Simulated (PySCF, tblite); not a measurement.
**C₂H₁₃Ge₂N₂P: geometry, infrared bands and NMR shifts**

What infrared bands and NMR shifts should C₂H₁₃Ge₂N₂P (`C[CH2][GeH2][Ge]([NH2])([NH2])[PH2]`) show?

Computed with tblite 0.8.0 and PySCF 2.14.0, with density-fitted response routines of our own, on a single molecule in the gas phase. Atoms count from 0, in the outputs and in this text.

**1. The starting structure**

20 atoms, charge 0, multiplicity 1; geometry from: force field or distance geometry start.

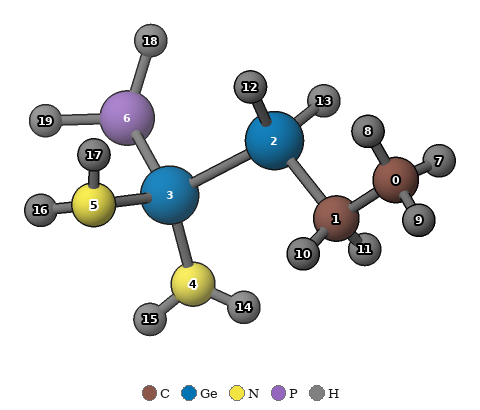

The starting geometry (carbon brown, germanium blue, nitrogen yellow, phosphorus purple, hydrogen grey), atoms numbered.

**2. Relaxing the molecule with GFN2-xTB**

Job settings and geometry (Å):

```
{"job": {"kind": "relax", "xc": "GFN2-xTB", "basis": "xTB"}, "charge": 0, "multiplicity": 1}
C     -3.373500     0.067800    -0.131300
C     -2.041500    -0.565000    -0.440700
Ge    -0.643600     0.603000     0.289900
Ge     1.512700    -0.165800    -0.372500
N      1.620200    -1.993900    -0.402400
N      1.891000     0.597000    -2.021400
P      3.119100     0.537600     1.117000
H     -3.592400    -0.152400     0.929300
H     -3.230600     1.153200    -0.268100
H     -4.147800    -0.360400    -0.806700
H     -1.959900    -0.657300    -1.533200
H     -1.989100    -1.526800     0.107700
H     -0.950900     2.033500    -0.249300
H     -0.749000     0.526800     1.826300
H      0.755400    -2.522000    -0.299300
H      2.369500    -2.410200    -0.951900
H      2.914900     0.596200    -2.238800
H      1.577600     1.594400    -1.953900
H      2.654600     1.708600     1.866400
H      4.258200     0.946200     0.300900
```

Launch:

```bash
OMP_NUM_THREADS=1 python probes_run.py task.json out
```

The driver reads the jobs from task.json and runs them one after another.

Log:

```text
step      E/eV     max force
  0    -628.40012    1.969
  1    -628.61987    1.624
  2    -628.95869    1.659
  3    -629.12745    0.983
  4    -629.25034    0.921
  5    -629.28909    0.656
  6    -629.32927    0.470
  7    -629.34287    0.366
  8    -629.35978    0.290
  9    -629.37272    0.237
 10    -629.38433    0.243
 11    -629.39250    0.241
 12    -629.39962    0.262
 13    -629.40541    0.189
 14    -629.41013    0.173
 15    -629.41426    0.156
 16    -629.41823    0.223
 17    -629.42246    0.225
 18    -629.42723    0.189
 19    -629.43231    0.207
 20    -629.43699    0.220
 21    -629.44086    0.219
 22    -629.44404    0.152
 23    -629.44682    0.130
 24    -629.44957    0.151
 25    -629.45252    0.140
 26    -629.45543    0.119
 27    -629.45752    0.098
 28    -629.45873    0.075
 29    -629.45975    0.105
 30    -629.46114    0.111
 31    -629.46366    0.114
 32    -629.46551    0.102
 33    -629.46697    0.092
 34    -629.46823    0.116
 35    -629.47013    0.159
 36    -629.47325    0.192
 37    -629.47749    0.162
 38    -629.48137    0.117
 39    -629.48355    0.154
 40    -629.48376    0.353
 41    -629.48644    0.097
 42    -629.48783    0.101
 43    -629.49011    0.154
 44    -629.49170    0.134
 45    -629.49385    0.109
 46    -629.49618    0.117
 47    -629.49855    0.228
 48    -629.50099    0.235
 49    -629.50348    0.125
 50    -629.50629    0.179
 51    -629.50809    0.148
 52    -629.51023    0.154
 53    -629.51309    0.104
 54    -629.51464    0.141
 55    -629.51547    0.125
 56    -629.51611    0.051
 57    -629.51694    0.079
 58    -629.51763    0.109
 59    -629.51855    0.100
 60    -629.51933    0.062
 61    -629.52001    0.045
 62    -629.52054    0.045
 63    -629.52105    0.049
 64    -629.52156    0.035
 65    -629.52198    0.031
 66    -629.52228    0.043
 67    -629.52254    0.042
 68    -629.52283    0.058
 69    -629.52324    0.049
 70    -629.52394    0.045
 71    -629.52431    0.048
 72    -629.52465    0.044
 73    -629.52503    0.047
 74    -629.52551    0.046
 75    -629.52589    0.042
 76    -629.52622    0.045
 77    -629.52649    0.045
 78    -629.52695    0.055
 79    -629.52757    0.061
 80    -629.52836    0.059
 81    -629.52907    0.068
 82    -629.52972    0.066
 83    -629.53026    0.071
 84    -629.53085    0.054
 85    -629.53143    0.050
 86    -629.53183    0.046
 87    -629.53204    0.056
 88    -629.53226    0.055
 89    -629.53252    0.050
 90    -629.53304    0.035
 91    -629.53340    0.045
 92    -629.53390    0.056
 93    -629.53441    0.052
 94    -629.53527    0.063
 95    -629.53651    0.065
 96    -629.53769    0.074
 97    -629.53706    0.222
 98    -629.53856    0.106
 99    -629.53940    0.063
100    -629.53999    0.061
101    -629.54203    0.106
102    -629.54312    0.102
103    -629.54408    0.076
104    -629.54531    0.086
105    -629.54621    0.088
106    -629.54761    0.111
107    -629.54888    0.074
108    -629.54948    0.151
109    -629.55022    0.076
110    -629.55110    0.056
111    -629.55250    0.060
112    -629.55309    0.066
113    -629.55372    0.072
114    -629.55473    0.083
115    -629.55571    0.152
116    -629.55806    0.117
117    -629.56062    0.082
118    -629.56282    0.094
119    -629.56401    0.080
120    -629.56458    0.203
121    -629.56653    0.064
122    -629.56732    0.056
123    -629.56852    0.064
124    -629.56918    0.073
125    -629.57042    0.065
126    -629.57126    0.065
127    -629.57204    0.055
128    -629.57288    0.077
129    -629.57342    0.083
130    -629.57381    0.054
131    -629.57420    0.040
132    -629.57458    0.040
133    -629.57499    0.037
134    -629.57534    0.036
135    -629.57560    0.028
136    -629.57577    0.027
137    -629.57588    0.029
138    -629.57598    0.020
139    -629.57607    0.022
140    -629.57616    0.019
141    -629.57623    0.024
142    -629.57628    0.014
143    -629.57634    0.016
144    -629.57640    0.020
145    -629.57646    0.023
146    -629.57652    0.019
147    -629.57657    0.024
148    -629.57661    0.017
149    -629.57666    0.018
150    -629.57672    0.019
151    -629.57680    0.018
152    -629.57687    0.016
153    -629.57693    0.014
154    -629.57700    0.016
155    -629.57707    0.028
156    -629.57713    0.023
157    -629.57717    0.025
158    -629.57720    0.014
159    -629.57722    0.012
160    -629.57724    0.010
```

Relaxation path: (not every step is listed)

```tsv
step	energy from step 0 (eV)	largest force (eV/Å)
0	0.0000	1.9689
1	-0.2197	1.6238
2	-0.5586	1.6593
3	-0.7273	0.9827
4	-0.8502	0.9206
5	-0.8890	0.6556
6	-0.9291	0.4705
7	-0.9427	0.3664
8	-0.9597	0.2902
22	-1.0439	0.1517
36	-1.0731	0.1917
50	-1.1062	0.1788
64	-1.1214	0.0354
78	-1.1268	0.0546
92	-1.1338	0.0557
106	-1.1475	0.1108
120	-1.1645	0.2034
134	-1.1752	0.0365
148	-1.1765	0.0166
155	-1.1770	0.0282
156	-1.1770	0.0233
157	-1.1771	0.0250
158	-1.1771	0.0140
159	-1.1771	0.0122
160	-1.1771	0.0100
```

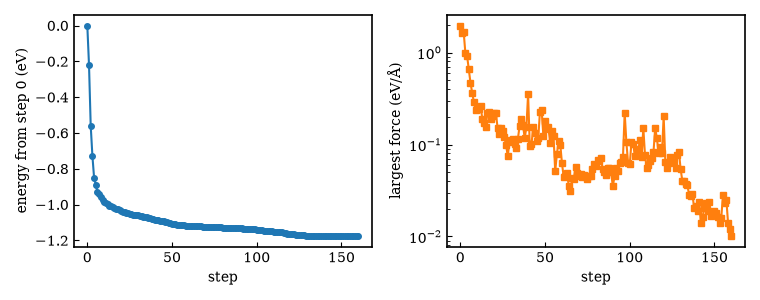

Energy and force, step by step.

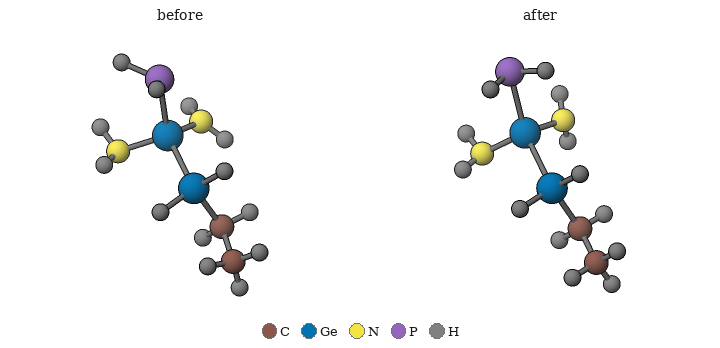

The geometry before (left) and after (right).

Close pairs (by a distance rule), those that changed most:

```tsv
bond	before (Å)	after (Å)	change (Å)
P6–H18	1.466	1.383	-0.082
P6–H19	1.460	1.387	-0.072
Ge2–Ge3	2.383	2.434	+0.050
Ge3–P6	2.301	2.341	+0.040
Ge2–H12	1.559	1.522	-0.038
N5–H17	1.048	1.011	-0.037
N5–H16	1.047	1.012	-0.035
Ge2–H13	1.542	1.518	-0.024
```

The next job starts from the end point, and lists it.

**3. Harmonic vibrations with GFN2-xTB**

Job settings and geometry (Å):

```
{"job": {"kind": "ir", "xc": "GFN2-xTB", "basis": "xTB"}, "charge": 0, "multiplicity": 1}
C     -3.417788     0.070793    -0.065421
C     -2.040906    -0.425616    -0.479841
Ge    -0.576344     0.693493     0.257707
Ge     1.661490    -0.040313    -0.355375
N      1.639888    -1.872906    -0.226110
N      1.838037     0.367041    -2.160000
P      3.559516     0.574276     0.868793
H     -3.510699     0.076387     1.019141
H     -3.581727     1.085966    -0.422276
H     -4.200055    -0.568002    -0.473512
H     -1.957159    -0.437353    -1.568065
H     -1.895992    -1.451639    -0.137789
H     -0.822564     2.138018    -0.151847
H     -0.744635     0.773024     1.764191
H      1.048528    -2.334749    -0.903148
H      2.539783    -2.332264    -0.243010
H      2.753652     0.193133    -2.553588
H      1.578564     1.311099    -2.411498
H      2.949438     0.284986     2.076217
H      3.173825     1.905306     0.933306
```

Log:

```text
mode    cm-1     km/mol
  1      12.9      0.38
  2      43.7      0.45
  3      50.9      0.52
  4      83.3      3.33
  5      86.4      8.50
  6      99.7      0.86
  7     125.7      6.80
  8     140.8     42.10
  9     153.6      6.64
 10     157.4      4.89
 11     199.6      9.92
 12     209.0      1.13
 13     216.3     31.78
 14     262.5      0.24
 15     323.8     16.54
 16     340.2     47.45
 17     507.5     89.50
 18     529.9    272.42
 19     548.0     64.62
 20     556.4      1.41
 21     624.0     79.08
 22     645.2    404.73
 23     650.8    149.38
 24     666.6     28.24
 25     683.7      3.02
 26     742.4     60.28
 27     757.1     32.23
 28     766.4    110.50
 29     853.5    260.35
 30     968.1     14.41
 31    1003.8     27.39
 32    1066.5     31.58
 33    1129.8      9.58
 34    1227.6      3.70
 35    1251.7      1.80
 36    1411.9      0.97
 37    1455.7      0.05
 38    1499.3      3.68
 39    1499.8      1.90
 40    1500.6     29.39
 41    1508.0     34.71
 42    1821.4    393.35
 43    1901.6    587.60
 44    2272.7    128.85
 45    2352.1    133.27
 46    2951.1     33.99
 47    2964.2     27.21
 48    3005.4     69.45
 49    3015.2     44.70
 50    3021.7     19.71
 51    3409.1      1.15
 52    3417.5      0.71
 53    3438.0      4.48
 54    3443.3      6.25
```

The strongest bands and the atoms that carry them (share of the mass-weighted mode):

```tsv
cm⁻¹	km/mol	atoms
530	272.4	N4 34 %, N5 32 %, Ge3 14 %
645	404.7	H13 41 %, H12 36 %
651	149.4	H16 30 %, H17 15 %, N4 11 %
854	260.4	H13 48 %, H12 48 %
1821	393.4	H12 65 %, H13 33 %
1902	587.6	H13 65 %, H12 33 %
2273	128.8	H19 72 %, H18 25 %
2352	133.3	H18 71 %, H19 25 %
```

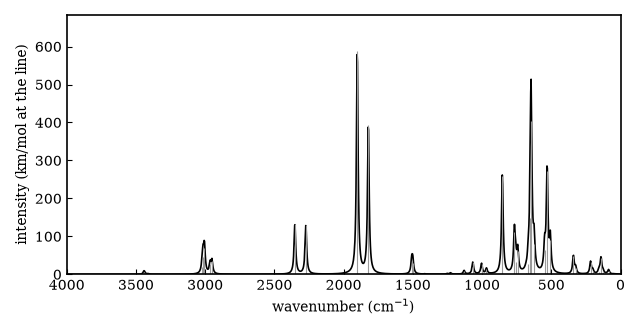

The infrared spectrum from these modes, unscaled. Lines are broadened to a width of 14 cm⁻¹ (Lorentzian).

**4. NMR shieldings: PBE0/pcSseg-1**

Same as in step 3 but for these lines:

```diff
@@ -1,2 +1,2 @@
-{"job": {"kind": "ir", "xc": "GFN2-xTB", "basis": "xTB"}, "charge": 0, "multiplicity": 1}
+{"job": {"kind": "nmr", "xc": "PBE0", "basis": "pcSseg-1"}, "charge": 0, "multiplicity": 1}
 C     -3.417788     0.070793    -0.065421
```

With the program's defaults for keys left out, this is: GIAO PBE0/pcSseg-1 NMR shielding, non-relativistic, gas phase.

Log:

```text
coarse grid: 73984 points
cycle   1  E = -4687.4214150415  dE = -9.990e-01  |g| = 1.328e+00  |ddm| = 4.087e+00
cycle   2  E = -4687.2712292241  dE =  1.502e-01  |g| = 1.513e+00  |ddm| = 1.612e+00
cycle   3  E = -4687.5773519116  dE = -3.061e-01  |g| = 2.012e-01  |ddm| = 1.147e+00
cycle   4  E = -4687.5861464799  dE = -8.795e-03  |g| = 6.513e-02  |ddm| = 2.111e-01
cycle   5  E = -4687.5868261296  dE = -6.796e-04  |g| = 1.238e-02  |ddm| = 5.328e-02
cycle   6  E = -4687.5868589100  dE = -3.278e-05  |g| = 3.628e-03  |ddm| = 1.752e-02
cycle   7  E = -4687.5868619239  dE = -3.014e-06  |g| = 1.331e-03  |ddm| = 4.565e-03
final grid: 152240 points
cycle   8  E = -4687.5868224756  dE =  4.192e-07  |g| = 2.043e-03  |ddm| = 3.526e-03
cycle   9  E = -4687.5868211260  dE =  1.350e-06  |g| = 3.255e-03  |ddm| = 4.309e-03
cycle  10  E = -4687.5868233489  dE = -2.223e-06  |g| = 1.717e-04  |ddm| = 2.640e-03
cycle  11  E = -4687.5868233545  dE = -5.602e-09  |g| = 2.656e-05  |ddm| = 1.682e-04
cycle  12  E = -4687.5868233546  dE = -1.128e-10  |g| = 2.943e-06  |ddm| = 2.663e-05
converged SCF energy = -4687.5868233546

GIAO shielding tensors (ppm)
atom      isotropic    diamagn.    paramagn.     s11        s22        s33       span
  0 C      172.178     244.772     -72.594    161.699    165.425    189.409     27.710
  1 C      178.650     252.855     -74.205    170.281    175.679    189.992     19.711
  2 Ge    1537.894    2758.210   -1220.316   1439.233   1489.014   1685.433    246.200
  3 Ge    1272.845    2758.584   -1485.739   1194.118   1292.775   1331.642    137.524
  4 N      237.859     318.675     -80.816    206.908    236.625    270.044     63.135
  5 N      227.292     318.718     -91.426    195.083    232.954    253.837     58.754
  6 P      593.933     967.320    -373.387    532.775    617.570    631.453     98.678
  7 H       30.591      28.987       1.604     25.338     29.300     37.135     11.798
  8 H       30.586      28.756       1.831     25.330     29.283     37.145     11.815
  9 H       30.118      26.629       3.489     24.476     27.017     38.860     14.384
 10 H       30.552      33.256      -2.705     24.065     30.924     36.667     12.602
 11 H       30.491      33.723      -3.232     23.756     31.161     36.558     12.802
 12 H       28.070      31.942      -3.871     21.201     23.959     39.050     17.849
 13 H       28.062      31.723      -3.661     21.003     24.124     39.059     18.057
 14 H       31.490      33.809      -2.319     23.077     28.091     43.301     20.223
 15 H       31.110      30.902       0.208     22.907     27.525     42.898     19.991
 16 H       31.429      30.588       0.841     23.951     26.941     43.395     19.444
 17 H       31.346      33.433      -2.087     23.759     28.117     42.161     18.402
 18 H       30.291      30.922      -0.631     24.196     28.211     38.467     14.271
 19 H       30.663      30.840      -0.177     25.139     28.440     38.410     13.271
```

Wall time 1.9 min (1 thread of Arm Neoverse N1, shared host); peak memory 1.1 GiB.

The references, computed at this level on geometries of the same kind, shield at (ppm): 1H TMS 31.72, 13C TMS 186.9, 15N NH3 267.7, 31P H3PO4 318.4, 73Ge GeMe4 1331. Their shielding less the atom's gives the shift. The references are single molecules in the gas phase, so shifts against H2O, NH3, PH3, H3PO4 or CFCl3 are not on the usual liquid scales and can be off by tens of ppm. Atoms listed in one row are averaged.

```tsv
atoms	environment	σ (ppm)	δ (ppm)
C0	methyl carbon	172.2	14.7
C1	sp3 CH2 bonded to Ge	178.7	8.3
H12, H13	hydrogen on a germanium bonded to C, Ge	28.07	3.65
H7, H8, H9	hydrogen on a methyl carbon	30.43	1.29
H18, H19	hydrogen on a phosphorus bonded to Ge	30.48	1.24
H10, H11	hydrogen on an sp3 CH2 bonded to Ge	30.52	1.20
H14, H15, H16, H17	hydrogen on a nitrogen bonded to Ge	31.34	0.37
Ge3	germanium bonded to Ge, 2 N, P	1273	58
Ge2	germanium bonded to C, Ge, 2 H	1538	-207
N4, N5	nitrogen bonded to Ge, 2 H	232.6	35.2
P6	phosphorus bonded to Ge, 2 H	593.9	-275.6
```

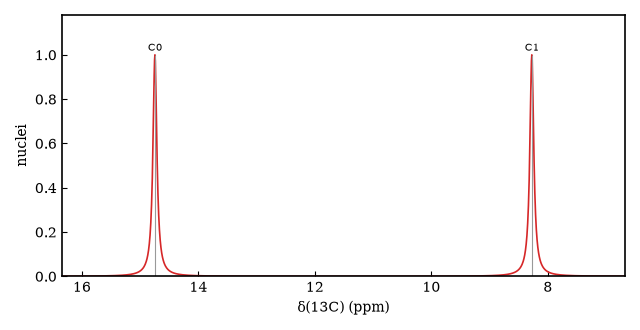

13C lines at the computed shifts, without couplings. Lines are broadened to a width of 0.08 ppm (Lorentzian).

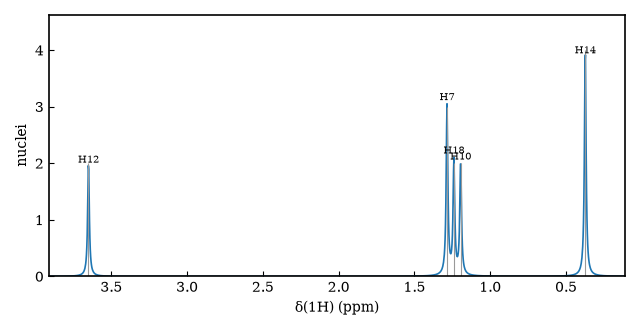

1H lines at the computed shifts, without couplings. Lines are broadened to a width of 0.01 ppm (Lorentzian).

Charges from the same density, by scheme (e):

```tsv
atoms	Mulliken	IAO	Hirshfeld	ESP fit
C0	-0.27	-0.41	-0.12	-0.45
C1	-0.52	-0.47	-0.14	0.33
Ge2	0.19	0.33	0.24	-0.09
Ge3	0.57	0.74	0.33	0.70
N4, N5	-0.67	-0.81	-0.34	-0.99
P6	-0.09	-0.11	-0.03	-0.35
```

IAO charges:

C0 -0.41; C1 -0.47; Ge2 0.33; Ge3 0.74; N4 -0.81; N5 -0.81; P6 -0.11; H7 0.14; H8 0.14; H9 0.14; H10 0.15; H11 0.15; H12 -0.09; H13 -0.08; H14 0.25; H15 0.25; H16 0.25; H17 0.25; H18 0.00; H19 0.00

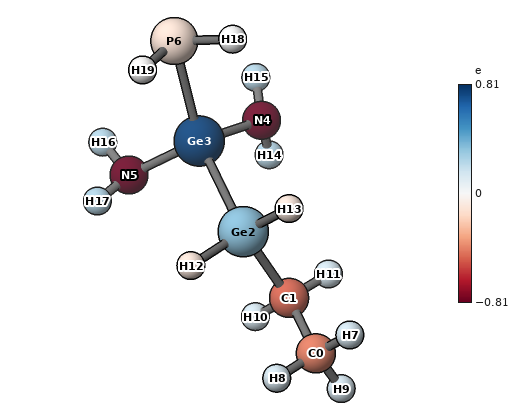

IAO charges, as colours on the atoms.

Mayer bond orders: C0–C1 1.04, C1–Ge2 0.95, Ge2–Ge3 0.90, Ge3–N4 0.95, Ge3–N5 0.90, Ge3–P6 1.01.

**5. Outcome**

```
                                                               quantity                             value
                              strongest single infrared mode (GFN2-xTB)             1902 cm⁻¹, 588 km/mol
                                           zero-point energy (GFN2-xTB)                     90.9 kcal/mol
                                 13C shifts against TMS (PBE0/pcSseg-1)                     14.7, 8.3 ppm
 1H shifts against TMS (PBE0/pcSseg-1, means over atoms taken as alike)  3.65, 1.29, 1.24, 1.20, 0.37 ppm
                              73Ge shifts against GeMe4 (PBE0/pcSseg-1)                      58, -207 ppm
15N shifts against NH3 (PBE0/pcSseg-1, means over atoms taken as alike)                          35.2 ppm
                               31P shifts against H3PO4 (PBE0/pcSseg-1)                        -275.6 ppm
```

Relaxing lowered the energy by 1.177 eV in 160 steps; the close pair that moved most is P6–H18, from 1.466 to 1.383 Å. All 54 modes are real, so the xTB geometry is a minimum. The strongest single mode, at 1902 cm⁻¹, moves mainly H13 and H12. Unscaled tight-binding wavenumbers are off by several per cent, some by more. Its intensities can rank the bands wrongly. At PBE0/pcSseg-1: Shielding is most anisotropic at Ge2 (span 246 ppm, paramagnetic term -1220 ppm). Spin-orbit coupling is left out, which matters for shieldings and couplings at and beside the heavy atoms.
